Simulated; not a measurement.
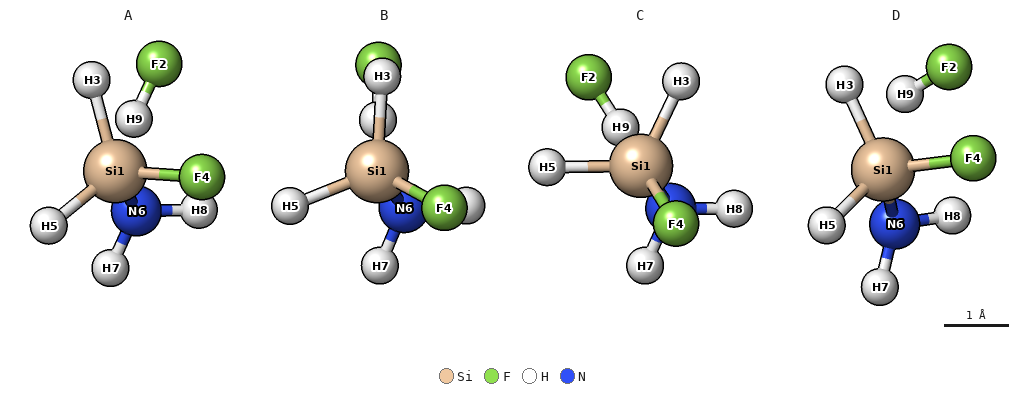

4 geometries from one relaxation of SiNH₅F₂, in shuffled order. Style: ball-and-stick. Shown from a free direction.

The run was meant to prepare an end point of a later path (reaction) calculation, from a guessed geometry; whether the relaxed structure still is that end point isn't judged here.

Theory: RKS B3LYP/def2-SVP. Set-up: no spin polarisation; force threshold 0.03 eV/Å; at most 50 steps.

> Order the frames from highest to lowest energy.

D, A, B, C. They are steps 0, 4, 8, 15, at +37.3 kJ/mol, +19.5 kJ/mol, +10.9 kJ/mol relative to the last. F2 moves most after the best rigid fit: 1.73 Å. By element the largest moves are F 1.73 Å, H 1.50 Å, N 0.57 Å, Si 0.24 Å. Near-neighbour distances that change, for instance: Si1–N6 1.785 → 1.751 Å, F2–H9 0.928 → 0.950 Å, Si1–H5 1.487 → 1.478 Å. Bond angles that change, for instance: H3–Si1–H5 109.9° → 115.9°, H3–Si1–N6 113.4° → 107.5°, Si1–N6–H8 114.1° → 117.2°. Among other motions, groups turn about Si1–N6 by about 35°. Over 15 geometry steps the energy falls by 37.3 kJ/mol. The largest force component goes from 0.95 to 0.023 eV/Å. The run took 28 s on 2 threads of Arm Neoverse V1, with other jobs on the host, peak memory 0.16 GiB.
